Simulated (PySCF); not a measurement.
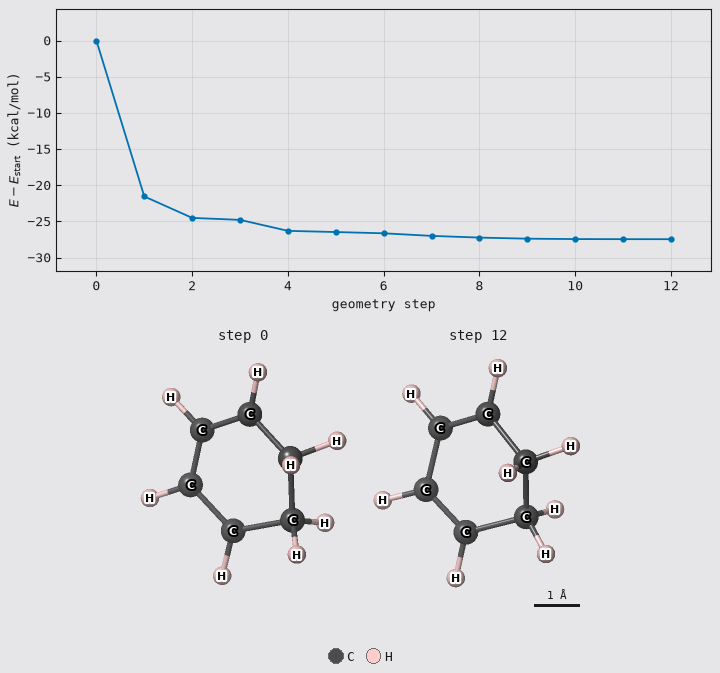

First and last geometry of a relaxation of C$_{6}$H$_{8}$, with the history of the run. A ball-and-stick model, seen at a tilt.

The start comes from MMFF94s. Its atoms were then displaced at random by about 0.03 Å.

These are results of PBE0-D3(BJ)/def2-SVP geometry optimisation, gas phase (PySCF), not measurements. 

**Read the history and describe the run.**

It converged. Over 12 geometry steps the energy falls by 27.5 kcal/mol. An H atom moves most after the best rigid fit: 0.47 Å. Largest moves by element: H 0.47 Å, C 0.15 Å. Among the contacts that change: C–C 1.350 → 1.463 Å, C–C 1.441 → 1.344 Å, C–C 1.418 → 1.503 Å, C–H 1.026 → 1.109 Å. Bond angles that change, for instance: C–C–C 122.5° → 111.9°, H–C–H 97.8° → 105.8°, H–C–H 113.0° → 105.8°. Among other motions, torsion angles change about C–C by about 30°.

Time and hardware: the PBE0-D3(BJ)/def2-SVP geometry optimisation behind this (14 atoms in its input) took 73 s of wall time on one thread of Arm Neoverse V1, with a peak memory of 0.49 GiB. The host was shared with other jobs.
